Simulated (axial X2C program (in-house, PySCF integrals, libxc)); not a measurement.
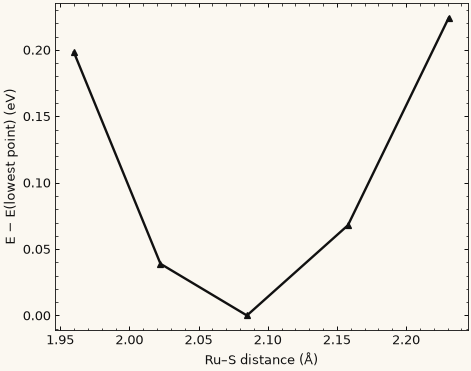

Energy at 5 bond lengths, for one set of occupations held fixed; the line joins the points. A polynomial of degree 3 through 5 points gives rₑ = 2.078 Å, ωₑ = 517.0 cm⁻¹ and Bₑ = 0.1605 cm⁻¹. The minimum lies 3.97 eV below Ru + S, each computed as one determinant at the same level.

## Relativistic diatomic calculation for RuS

- system: RuS, single determinant with M_S = 2 and |Λ| = 2.
- method: PBE0, spin-free X2C-1e, Ru dyall-cv3z, S dyall-av3z (cores contracted) (axial X2C program (in-house, PySCF integrals, libxc))

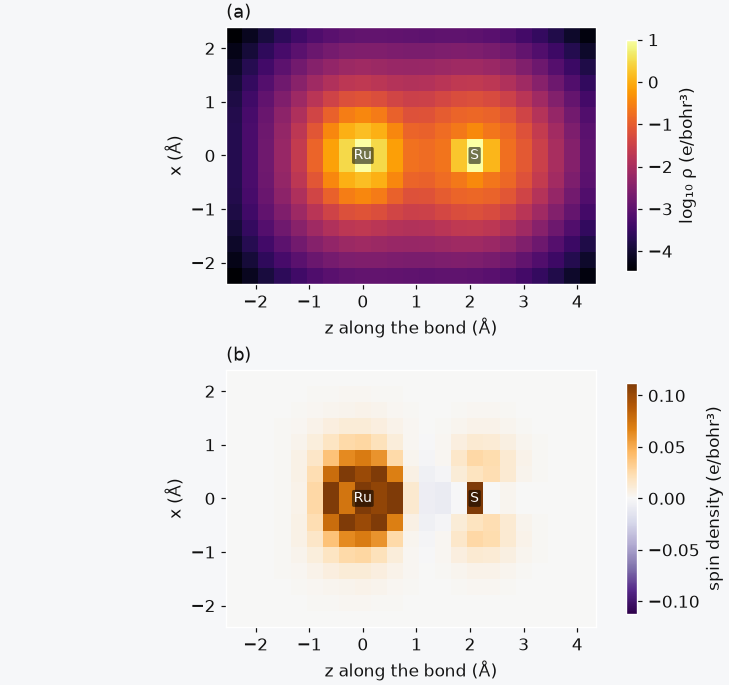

(a) electron density on a logarithmic scale; (b) spin density, in a plane that holds the axis, at 2.08 Å, on points 0.3 Å apart (one half computed, the other mirrored); the structure near the nuclei is finer than these points.

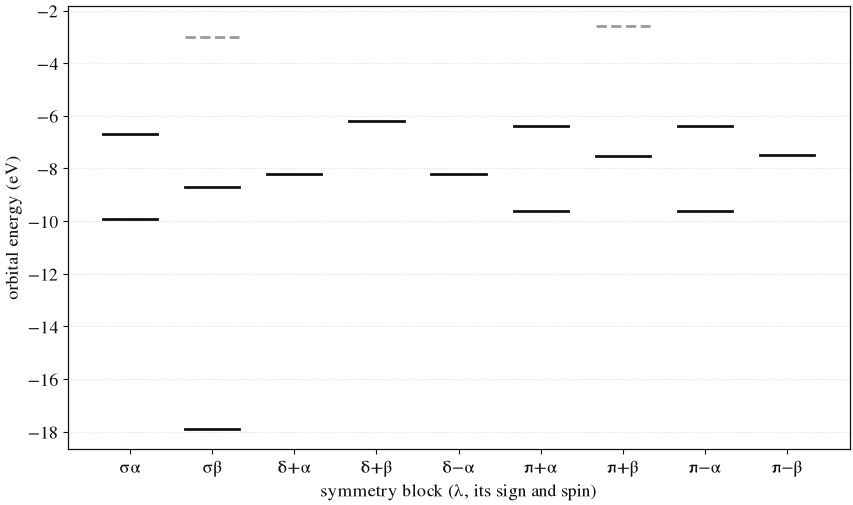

Orbital energies near the frontier at 2.08 Å, filled (solid) and empty (dashed); a label such as π−α means λ = −1 and α spin. The highest filled orbital (δ+β; 98 % Ru d) lies at −6.18 eV, the lowest empty one (σβ; 39 % Ru d, 38 % Ru s) at −3.01 eV.

Input and output of the run follow.

Input file:
```
{"zs": [44, 16], "q": 0, "bas": ["dyall-cv3z", "dyall-av3z"], "levels": ["PBE0", "HF", "PBEsol"], "cc": true, "r0": 2.08, "thr": -2.0, "nmax": 90, "npts": 10, "nst": 2, "ntry": 6}
```

The line is the task of a batch: nuclear charges, charge, bases, the levels to run, a first guess of the distance and further settings. This report covers PBE0 without spin-orbit coupling. The log is that of the reference distance 2.085 Å.

Launched within a batch (the task file carries these settings):
```bash
python <driver script> task.json out
```

Log:
```
spin-free X2C-1e  PBE0
basis functions 212  fitting functions 988  grid points 5079
iter        total energy     max residual
   1      -4929.069760673     2.75e+00
   2      -4929.275486049     1.53e-02
   3      -4929.275655933     1.12e-02
   4      -4929.275681217     6.44e-03
   5      -4929.275687672     4.56e-03
   6      -4929.275694701     1.11e-04
   7      -4929.275694733     1.43e-04
   8      -4929.275694775     9.60e-06
   9      -4929.275694776     6.01e-06
converged
one-electron -7154.30904928  Coulomb 2206.53882538  exact exchange -39.38513039  xc functional -120.79696230  nuclear repulsion 178.67662182
```

The points of the curve:

```csv
R (Å),E (hartree),"dipole (D; origin at the first atom, positive when the second is positive)",highest filled (eV),lowest empty (eV)
1.960,−4929.268410,−3.60,−6.15,−3.00
2.022,−4929.274264,−3.90,−6.16,−3.00
2.085,−4929.275695,−4.18,−6.18,−3.01
2.158,−4929.273198,−4.50,−6.20,−3.01
2.231,−4929.267454,−4.79,−6.23,−3.02
```

Key numbers:

- outcome: converged
- bond length rₑ: 2.078 Å
- ωₑ: 517.0 cm⁻¹
- energy at the minimum: −4929.27572 hartree
- depth below the fragments: 3.97 eV
- largest ⟨S²⟩ along the curve: 6.02
- hardware: 1 thread of Intel Xeon @ 2.60GHz (Ice Lake), 24 GiB of memory available, shared host
- wall time: 9.8 s
- peak memory: 0.91 GiB

Notes:

Limits: 5 of the 10 points asked for were kept.
